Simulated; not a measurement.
# States layer by layer in Si/Au(111)

The density of states of Si/Au(111), projected onto the atoms of each layer (PBE, 6 × 6 k-points in the plane). Symbols along the top name the layers, the dashed line is the Fermi level. The brightest or darkest 1 % of values share one colour.

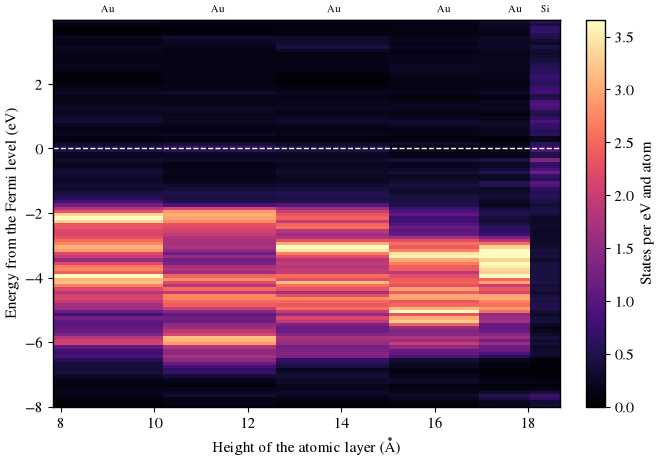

Within 1 eV of the Fermi level the Si layer at 18.4 Å has the most states, 0.68 per eV and atom, and the Au layers at 11.4, 16.2 and 17.7 Å the fewest, 0.22. There is one Si atom to 14.4 Å² of surface. Si sits on the upper face alone, in fcc hollows; whether it would rather sit elsewhere isn't told here. The lower face is bare. Spin–orbit coupling is left out.

Values given without a source come from calculations.

The run (relaxation of atoms and DOS, PBE, SiAu8, 18 atoms, k-mesh 6×6×1, cutoff 420 eV) took 14 min on 4 threads of Arm Neoverse V1, shared host.
